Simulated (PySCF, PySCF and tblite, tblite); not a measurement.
# ethylene glycol (C₂H₆O₂): conformers and averaged spectra

Aim: find the conformers of ethylene glycol (C₂H₆O₂) (`OCCO`), weigh them, and average their properties.

Computed with tblite 0.8.0 (tight binding) and PySCF 2.14.0 (DFT, with response routines of our own); each step states its level. Atoms count from 0 throughout.

## (1) The molecule as given

10 atoms, charge 0, multiplicity 1; geometry from: MMFF94s geometry.

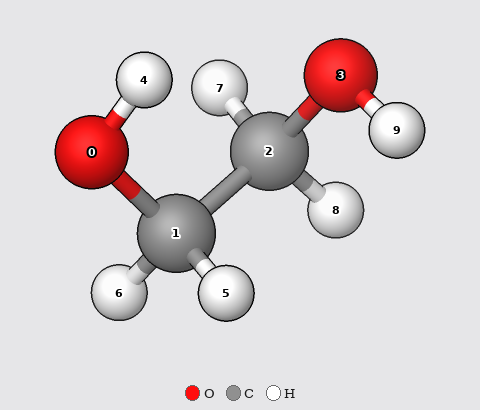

The starting geometry (oxygen red, carbon grey, hydrogen white), atoms numbered.

## (2) GFN2-xTB relaxation, conformer 1

What the job is given:

```
{"job": {"xc": "GFN2-xTB", "basis": "xTB", "kind": "relax"}, "charge": 0, "multiplicity": 1}
O      1.649100    -0.057500     0.454400
C      0.594000     0.599700    -0.279700
C     -0.562800    -0.366300    -0.454000
O     -1.047000    -0.772700     0.815800
H      1.193900    -0.632200     1.115300
H      0.288100     1.470200     0.308000
H      0.997800     0.928300    -1.236900
H     -0.243900    -1.257500    -0.986300
H     -1.387700     0.103000    -1.006500
H     -1.472800    -0.010500     1.247300
```

Command:

```sh
$ OMP_NUM_THREADS=1 python ens_run.py task.json out
```

The driver reads the study from task.json and runs its stages one after another.

Output:

```text
step      E/eV     max force
  0    -420.41635    1.296
  1    -420.45306    0.317
  2    -420.45901    0.225
  3    -420.46376    0.262
  4    -420.46797    0.195
  5    -420.46920    0.108
  6    -420.47031    0.096
  7    -420.47144    0.141
  8    -420.47239    0.134
  9    -420.47297    0.069
 10    -420.47336    0.081
 11    -420.47369    0.073
 12    -420.47392    0.052
 13    -420.47404    0.028
 14    -420.47404    0.028
 15    -420.47409    0.026
 16    -420.47424    0.021
 17    -420.47427    0.020
 18    -420.47433    0.018
 19    -420.47436    0.016
 20    -420.47439    0.014
 21    -420.47441    0.012
 22    -420.47444    0.013
 23    -420.47445    0.011
 24    -420.47447    0.012
 25    -420.47449    0.013
 26    -420.47451    0.012
 27    -420.47452    0.009
 28    -420.47453    0.008
 29    -420.47453    0.007
 30    -420.47454    0.005
 31    -420.47454    0.004
```

The energy fell by 0.058 eV, and the atoms moved 0.04 Å (root mean square).

**GFN2-xTB relaxation, conformer 2**

What the job is given:

```
{"job": {"xc": "GFN2-xTB", "basis": "xTB", "kind": "relax"}, "charge": 0, "multiplicity": 1}
O     -0.582100     1.031400     0.880900
C     -0.720800    -0.081800    -0.005400
C      0.677200    -0.685800    -0.218400
O      1.523100     0.317900    -0.793600
H     -1.485900     1.400600     1.002600
H     -1.393800    -0.820800     0.453900
H     -1.138000     0.277600    -0.942100
H      0.629900    -1.529700    -0.900900
H      1.119000    -1.006800     0.725800
H      1.380200     1.102100    -0.225300
```

Output:

```text
step      E/eV     max force
  0    -420.37403    1.096
  1    -420.41056    0.259
  2    -420.41577    0.251
  3    -420.42332    0.250
  4    -420.42939    0.206
  5    -420.43223    0.126
  6    -420.43375    0.111
  7    -420.43486    0.089
  8    -420.43546    0.063
  9    -420.43578    0.044
 10    -420.43604    0.051
 11    -420.43631    0.053
 12    -420.43653    0.051
 13    -420.43669    0.037
 14    -420.43669    0.037
 15    -420.43675    0.029
 16    -420.43688    0.021
 17    -420.43691    0.021
 18    -420.43700    0.022
 19    -420.43704    0.022
 20    -420.43711    0.023
 21    -420.43719    0.024
 22    -420.43729    0.024
 23    -420.43737    0.021
 24    -420.43745    0.027
 25    -420.43752    0.029
 26    -420.43758    0.023
 27    -420.43764    0.020
 28    -420.43768    0.017
 29    -420.43771    0.017
 30    -420.43773    0.015
 31    -420.43775    0.013
 32    -420.43776    0.012
 33    -420.43778    0.015
 34    -420.43780    0.021
 35    -420.43783    0.020
 36    -420.43786    0.015
 37    -420.43789    0.017
 38    -420.43792    0.018
 39    -420.43796    0.020
 40    -420.43800    0.018
 41    -420.43801    0.011
 42    -420.43802    0.011
 43    -420.43804    0.011
 44    -420.43805    0.009
 45    -420.43806    0.007
 46    -420.43807    0.009
 47    -420.43808    0.010
 48    -420.43809    0.008
 49    -420.43809    0.007
 50    -420.43810    0.004
```

Gain 0.064 eV; displacement 0.06 Å root mean square.

GFN2-xTB relaxation, conformer 3:

What the job is given:

```
{"job": {"xc": "GFN2-xTB", "basis": "xTB", "kind": "relax"}, "charge": 0, "multiplicity": 1}
O     -1.797600    -0.157700    -0.358700
C     -0.539200     0.481000    -0.327500
C      0.542600    -0.480500     0.210700
O      1.804500     0.161900     0.238900
H     -2.076200    -0.326800     0.569400
H     -0.285500     0.807200    -1.332600
H     -0.596900     1.378500     0.301000
H      0.602800    -1.371100    -0.410900
H      0.284500    -0.811500     1.220700
H      2.069900     0.323500    -0.667900
```

Output:

```text
step      E/eV     max force
  0    -420.39457    0.852
  1    -420.41366    0.315
  2    -420.41945    0.298
  3    -420.43385    0.285
  4    -420.43689    0.155
  5    -420.43917    0.127
  6    -420.44085    0.111
  7    -420.44207    0.100
  8    -420.44260    0.055
  9    -420.44295    0.057
 10    -420.44326    0.052
 11    -420.44350    0.052
 12    -420.44364    0.028
 13    -420.44364    0.028
 14    -420.44370    0.027
 15    -420.44389    0.028
 16    -420.44394    0.027
 17    -420.44418    0.037
 18    -420.44436    0.045
 19    -420.44454    0.037
 20    -420.44465    0.033
 21    -420.44474    0.030
 22    -420.44482    0.024
 23    -420.44489    0.026
 24    -420.44493    0.016
 25    -420.44496    0.015
 26    -420.44498    0.014
 27    -420.44500    0.011
 28    -420.44501    0.009
 29    -420.44501    0.005
 30    -420.44502    0.005
 31    -420.44502    0.003
```

The energy fell by 0.050 eV, and the atoms moved 0.05 Å (root mean square).

## (3) GFN2-xTB relaxation, conformer 4

What the job is given:

```
{"job": {"xc": "GFN2-xTB", "basis": "xTB", "kind": "relax"}, "charge": 0, "multiplicity": 1}
O      1.702500    -0.576400     0.451800
C      0.685500     0.013700    -0.376800
C     -0.696300    -0.294100     0.173300
O     -1.707600     0.344200    -0.627800
H      1.633700    -0.166900     1.340600
H      0.857700     1.088600    -0.427800
H      0.798000    -0.381700    -1.386700
H     -0.800100     0.053600     1.210600
H     -0.881800    -1.373500     0.171300
H     -1.582800     1.297300    -0.551000
```

Output:

```text
step      E/eV     max force
  0    -420.35267    1.165
  1    -420.39474    0.321
  2    -420.40213    0.303
  3    -420.40910    0.263
  4    -420.41575    0.182
  5    -420.41745    0.119
  6    -420.41849    0.102
  7    -420.41958    0.105
  8    -420.42058    0.100
  9    -420.42116    0.057
 10    -420.42145    0.041
 11    -420.42160    0.029
 12    -420.42160    0.029
 13    -420.42166    0.024
 14    -420.42172    0.024
 15    -420.42179    0.029
 16    -420.42189    0.034
 17    -420.42200    0.029
 18    -420.42214    0.033
 19    -420.42230    0.037
 20    -420.42246    0.036
 21    -420.42259    0.033
 22    -420.42271    0.029
 23    -420.42283    0.039
 24    -420.42292    0.029
 25    -420.42297    0.016
 26    -420.42299    0.013
 27    -420.42301    0.015
 28    -420.42304    0.020
 29    -420.42307    0.022
 30    -420.42310    0.015
 31    -420.42312    0.013
 32    -420.42314    0.016
 33    -420.42318    0.021
 34    -420.42322    0.026
 35    -420.42327    0.020
 36    -420.42331    0.019
 37    -420.42337    0.022
 38    -420.42344    0.035
 39    -420.42354    0.040
 40    -420.42362    0.030
 41    -420.42368    0.022
 42    -420.42372    0.014
 43    -420.42375    0.013
 44    -420.42376    0.009
 45    -420.42377    0.007
 46    -420.42377    0.005
 47    -420.42377    0.005
 48    -420.42377    0.004
```

Gain 0.071 eV; displacement 0.07 Å root mean square.

GFN2-xTB relaxation, conformer 5:

What the job is given:

```
{"job": {"xc": "GFN2-xTB", "basis": "xTB", "kind": "relax"}, "charge": 0, "multiplicity": 1}
O      1.157500     1.080500    -0.106300
C      0.735600    -0.166200     0.429200
C     -0.502000    -0.664000    -0.273500
O     -1.540700     0.331200    -0.187200
H      0.545700     1.746700     0.282000
H      1.553900    -0.886400     0.314000
H      0.553900    -0.025300     1.504500
H     -0.868100    -1.583900     0.177400
H     -0.309500    -0.839900    -1.338300
H     -1.317300     1.011900    -0.824300
```

Output:

```text
step      E/eV     max force
  0    -420.34311    1.173
  1    -420.37641    0.287
  2    -420.38186    0.221
  3    -420.39103    0.296
  4    -420.40093    0.359
  5    -420.40646    0.204
  6    -420.40899    0.120
  7    -420.41052    0.117
  8    -420.41164    0.113
  9    -420.41227    0.070
 10    -420.41264    0.052
 11    -420.41294    0.054
 12    -420.41319    0.053
 13    -420.41335    0.032
 14    -420.41335    0.032
 15    -420.41339    0.018
 16    -420.41344    0.015
 17    -420.41345    0.013
 18    -420.41348    0.012
 19    -420.41349    0.013
 20    -420.41351    0.012
 21    -420.41352    0.011
 22    -420.41354    0.013
 23    -420.41355    0.016
 24    -420.41357    0.012
 25    -420.41359    0.010
 26    -420.41360    0.011
 27    -420.41362    0.014
 28    -420.41363    0.011
 29    -420.41364    0.007
 30    -420.41364    0.006
 31    -420.41364    0.006
 32    -420.41365    0.005
 33    -420.41365    0.002
```

Relaxing gained 0.071 eV and moved the atoms by 0.05 Å on average (rms).

GFN2-xTB relaxation, conformer 6:

What the job is given:

```
{"job": {"xc": "GFN2-xTB", "basis": "xTB", "kind": "relax"}, "charge": 0, "multiplicity": 1}
O     -1.739200     0.138900    -0.673100
C     -0.523100    -0.378800    -0.203400
C      0.603700     0.640600    -0.357500
O      1.845800     0.110900     0.034300
H     -2.434600    -0.523500    -0.475000
H     -0.632800    -0.655700     0.859100
H     -0.281300    -1.294200    -0.752300
H      0.391600     1.534700     0.252200
H      0.672300     0.978700    -1.399300
H      2.106400    -0.547000    -0.627100
```

Output:

```text
step      E/eV     max force
  0    -420.33777    0.765
  1    -420.35298    0.257
  2    -420.35778    0.240
  3    -420.36943    0.215
  4    -420.37233    0.160
  5    -420.37521    0.099
  6    -420.37657    0.107
  7    -420.37789    0.109
  8    -420.37905    0.111
  9    -420.38016    0.105
 10    -420.38097    0.074
 11    -420.38168    0.069
 12    -420.38233    0.082
 13    -420.38279    0.057
 14    -420.38299    0.032
 15    -420.38299    0.032
 16    -420.38304    0.021
 17    -420.38312    0.015
 18    -420.38313    0.013
 19    -420.38315    0.010
 20    -420.38316    0.010
 21    -420.38318    0.010
 22    -420.38319    0.010
 23    -420.38320    0.010
 24    -420.38322    0.013
 25    -420.38324    0.012
 26    -420.38325    0.011
 27    -420.38326    0.009
 28    -420.38327    0.011
 29    -420.38329    0.013
 30    -420.38330    0.012
 31    -420.38331    0.010
 32    -420.38332    0.008
 33    -420.38332    0.006
 34    -420.38332    0.005
 35    -420.38333    0.005
 36    -420.38333    0.004
 37    -420.38333    0.005
 38    -420.38333    0.004
```

The energy fell by 0.046 eV, and the atoms moved 0.05 Å (root mean square).

## (4) Shieldings, conformer 1: B97-2/pcSseg-1 in chloroform

What the job is given:

```
{"job": {"xc": "B97-2", "basis": "pcSseg-1", "solvent": "chloroform", "kind": "nmr", "pop": true}, "charge": 0, "multiplicity": 1}
O      1.644382    -0.045256     0.441555
C      0.602901     0.587015    -0.255451
C     -0.587238    -0.356744    -0.449564
O     -1.089710    -0.793022     0.794021
H      1.238647    -0.609940     1.113864
H      0.268601     1.484111     0.293426
H      1.004364     0.899398    -1.221472
H     -0.261309    -1.262194    -0.965805
H     -1.366534     0.135823    -1.045059
H     -1.445221    -0.034537     1.271957
```

Output:

```text
coarse grid: 8064 points
cycle   1  E = -229.9952029403  dE =  4.015e-01  |g| = 8.179e-01  |ddm| = 2.538e+00
cycle   2  E = -229.8802582467  dE =  1.149e-01  |g| = 1.151e+00  |ddm| = 1.233e+00
cycle   3  E = -230.1112079343  dE = -2.309e-01  |g| = 6.502e-02  |ddm| = 7.886e-01
cycle   4  E = -230.1119806525  dE = -7.727e-04  |g| = 2.509e-02  |ddm| = 5.706e-02
cycle   5  E = -230.1121265797  dE = -1.459e-04  |g| = 5.627e-03  |ddm| = 2.162e-02
cycle   6  E = -230.1121326727  dE = -6.093e-06  |g| = 1.219e-03  |ddm| = 4.090e-03
final grid: 77064 points
cycle   7  E = -230.1572369348  dE = -3.774e-05  |g| = 5.481e-03  |ddm| = 1.742e-02
cycle   8  E = -230.1572312787  dE =  5.656e-06  |g| = 7.961e-03  |ddm| = 7.325e-03
cycle   9  E = -230.1572419235  dE = -1.064e-05  |g| = 1.434e-04  |ddm| = 4.342e-03
cycle  10  E = -230.1572419275  dE = -4.061e-09  |g| = 5.738e-05  |ddm| = 1.513e-04
cycle  11  E = -230.1572419280  dE = -5.108e-10  |g| = 2.574e-05  |ddm| = 4.442e-05
converged SCF energy = -230.1572419280

GIAO shielding tensors (ppm)
atom      isotropic    diamagn.    paramagn.     s11        s22        s33       span
  0 O      315.268     390.532     -75.264    278.346    322.098    345.361     67.014
  1 C      117.350     244.791    -127.441    100.486    107.128    144.437     43.950
  2 C      116.926     244.404    -127.478     93.870    112.817    144.091     50.221
  3 O      313.339     389.886     -76.547    259.863    289.437    390.718    130.855
  4 H       29.591      32.390      -2.799     19.620     28.850     40.304     20.684
  5 H       27.837      30.127      -2.290     23.454     26.707     33.350      9.896
  6 H       27.957      29.260      -1.302     24.207     27.186     32.480      8.273
  7 H       27.969      29.382      -1.413     23.657     26.998     33.252      9.595
  8 H       27.700      29.530      -1.830     23.083     27.221     32.795      9.712
  9 H       31.347      32.053      -0.706     22.927     27.180     43.935     21.008
```

It took 6.2 s on 1 thread of Arm Neoverse V1, shared host; peak memory 0.47 GiB.

In short: HOMO -7.31 eV, LUMO 1.47 eV; dipole 2.56 D.

## (5) Single-point energy, conformer 1: r2SCAN/def2-TZVP in chloroform

The job, as its differences from that of step 4:

```diff
@@ -1,2 +1,2 @@
-{"job": {"xc": "B97-2", "basis": "pcSseg-1", "solvent": "chloroform", "kind": "nmr", "pop": true}, "charge": 0, "multiplicity": 1}
+{"job": {"xc": "r2SCAN", "basis": "def2-TZVP", "solvent": "chloroform", "kind": "sp"}, "charge": 0, "multiplicity": 1}
 O      1.644382    -0.045256     0.441555
```

Output:

```text
coarse grid: 35552 points
cycle   1  E = -230.0940246461  dE =  3.605e-01  |g| = 8.852e-01  |ddm| = 2.148e+00
cycle   2  E = -229.8174267971  dE =  2.766e-01  |g| = 1.517e+00  |ddm| = 1.783e+00
cycle   3  E = -230.2295975411  dE = -4.122e-01  |g| = 1.018e-01  |ddm| = 1.312e+00
cycle   4  E = -230.2314441358  dE = -1.847e-03  |g| = 4.513e-02  |ddm| = 9.103e-02
cycle   5  E = -230.2319190308  dE = -4.749e-04  |g| = 9.939e-03  |ddm| = 3.701e-02
cycle   6  E = -230.2319393713  dE = -2.034e-05  |g| = 1.843e-03  |ddm| = 8.249e-03
cycle   7  E = -230.2319396469  dE = -2.756e-07  |g| = 1.385e-03  |ddm| = 1.893e-03
final grid: 77064 points
cycle   8  E = -230.2326816036  dE = -3.455e-07  |g| = 3.604e-03  |ddm| = 5.335e-03
cycle   9  E = -230.2326771584  dE =  4.445e-06  |g| = 6.240e-03  |ddm| = 5.818e-03
cycle  10  E = -230.2326836599  dE = -6.502e-06  |g| = 1.813e-04  |ddm| = 3.787e-03
cycle  11  E = -230.2326836650  dE = -5.095e-09  |g| = 9.049e-05  |ddm| = 1.709e-04
cycle  12  E = -230.2326836670  dE = -1.957e-09  |g| = 6.395e-06  |ddm| = 7.115e-05
cycle  13  E = -230.2326836670  dE = -1.074e-11  |g| = 1.047e-06  |ddm| = 6.696e-06
converged SCF energy = -230.2326836670
```

Run time: 9.8 s. Hardware: 1 thread of Arm Neoverse V1, shared host; peak memory 0.62 GiB.

This run: HOMO -6.35 eV, LUMO 1.03 eV; dipole 2.47 D.

## (6) Shieldings, conformer 2: B97-2/pcSseg-1 in chloroform

What the job is given:

```
{"job": {"xc": "B97-2", "basis": "pcSseg-1", "solvent": "chloroform", "kind": "nmr", "pop": false}, "charge": 0, "multiplicity": 1}
O     -0.613736     1.005489     0.906485
C     -0.731535    -0.075658     0.001212
C      0.671383    -0.646475    -0.210621
O      1.524441     0.288809    -0.813239
H     -1.481933     1.390745     1.057075
H     -1.388582    -0.856845     0.405086
H     -1.134177     0.270932    -0.960024
H      0.626186    -1.508529    -0.879036
H      1.071833    -0.963357     0.762744
H      1.465003     1.099544    -0.292209
```

Output:

```text
coarse grid: 8064 points
cycle   1  E = -229.9949240450  dE =  3.992e-01  |g| = 8.175e-01  |ddm| = 2.545e+00
cycle   2  E = -229.8820574196  dE =  1.129e-01  |g| = 1.146e+00  |ddm| = 1.251e+00
cycle   3  E = -230.1110263768  dE = -2.290e-01  |g| = 6.052e-02  |ddm| = 7.980e-01
cycle   4  E = -230.1116759337  dE = -6.496e-04  |g| = 2.424e-02  |ddm| = 5.163e-02
cycle   5  E = -230.1118134136  dE = -1.375e-04  |g| = 5.244e-03  |ddm| = 2.080e-02
cycle   6  E = -230.1118192196  dE = -5.806e-06  |g| = 3.938e-04  |ddm| = 3.792e-03
final grid: 77064 points
cycle   7  E = -230.1569533540  dE = -3.770e-05  |g| = 5.300e-03  |ddm| = 1.691e-02
cycle   8  E = -230.1569482305  dE =  5.124e-06  |g| = 7.632e-03  |ddm| = 7.025e-03
cycle   9  E = -230.1569581097  dE = -9.879e-06  |g| = 1.396e-04  |ddm| = 4.155e-03
cycle  10  E = -230.1569581126  dE = -2.853e-09  |g| = 8.607e-05  |ddm| = 1.825e-04
cycle  11  E = -230.1569581142  dE = -1.617e-09  |g| = 1.492e-05  |ddm| = 7.216e-05
cycle  12  E = -230.1569581143  dE = -5.178e-11  |g| = 2.910e-06  |ddm| = 1.232e-05
converged SCF energy = -230.1569581143

GIAO shielding tensors (ppm)
atom      isotropic    diamagn.    paramagn.     s11        s22        s33       span
  0 O      316.763     389.867     -73.105    267.200    304.498    378.591    111.391
  1 C      116.690     244.205    -127.516    100.447    106.450    143.173     42.726
  2 C      118.810     243.145    -124.335     98.211    109.483    148.735     50.524
  3 O      313.319     389.880     -76.561    288.192    320.224    331.542     43.350
  4 H       30.465      30.915      -0.450     20.915     26.195     44.286     23.372
  5 H       27.797      29.591      -1.794     23.431     27.213     32.745      9.314
  6 H       27.634      29.734      -2.101     23.496     26.404     33.000      9.504
  7 H       28.022      28.633      -0.612     23.962     27.372     32.730      8.768
  8 H       27.542      29.130      -1.588     23.059     26.605     32.962      9.903
  9 H       29.756      31.979      -2.223     19.636     28.859     40.773     21.137
```

Wall time 4.6 s (1 thread of Arm Neoverse V1, shared host); peak memory 0.49 GiB.

In short: HOMO -7.44 eV, LUMO 1.50 eV; dipole 2.98 D.

## (7) Single-point energy, conformer 2: r2SCAN/def2-TZVP in chloroform

The job, as its differences from that of step 6:

```diff
@@ -1,2 +1,2 @@
-{"job": {"xc": "B97-2", "basis": "pcSseg-1", "solvent": "chloroform", "kind": "nmr", "pop": false}, "charge": 0, "multiplicity": 1}
+{"job": {"xc": "r2SCAN", "basis": "def2-TZVP", "solvent": "chloroform", "kind": "sp"}, "charge": 0, "multiplicity": 1}
 O     -0.613736     1.005489     0.906485
```

Output:

```text
coarse grid: 35552 points
cycle   1  E = -230.0936664508  dE =  3.585e-01  |g| = 8.856e-01  |ddm| = 2.141e+00
cycle   2  E = -229.8165346909  dE =  2.771e-01  |g| = 1.518e+00  |ddm| = 1.925e+00
cycle   3  E = -230.2296742763  dE = -4.131e-01  |g| = 9.552e-02  |ddm| = 1.429e+00
cycle   4  E = -230.2312472289  dE = -1.573e-03  |g| = 4.438e-02  |ddm| = 8.492e-02
cycle   5  E = -230.2317065917  dE = -4.594e-04  |g| = 9.526e-03  |ddm| = 3.535e-02
cycle   6  E = -230.2317259763  dE = -1.938e-05  |g| = 1.171e-03  |ddm| = 7.643e-03
cycle   7  E = -230.2317261751  dE = -1.988e-07  |g| = 6.148e-04  |ddm| = 1.397e-03
final grid: 77064 points
cycle   8  E = -230.2325335974  dE = -1.028e-06  |g| = 2.604e-03  |ddm| = 5.114e-03
cycle   9  E = -230.2325314557  dE =  2.142e-06  |g| = 4.361e-03  |ddm| = 4.498e-03
cycle  10  E = -230.2325346306  dE = -3.175e-06  |g| = 2.127e-04  |ddm| = 2.983e-03
cycle  11  E = -230.2325346376  dE = -6.942e-09  |g| = 9.563e-05  |ddm| = 1.712e-04
cycle  12  E = -230.2325346398  dE = -2.177e-09  |g| = 4.067e-06  |ddm| = 7.249e-05
cycle  13  E = -230.2325346398  dE = -3.183e-12  |g| = 6.904e-07  |ddm| = 4.169e-06
converged SCF energy = -230.2325346398
```

Run time: 10 s. Hardware: 1 thread of Arm Neoverse V1, shared host; peak memory 0.61 GiB.

This run: HOMO -6.48 eV, LUMO 1.07 eV; dipole 2.92 D.

[end of part 1 of 4]
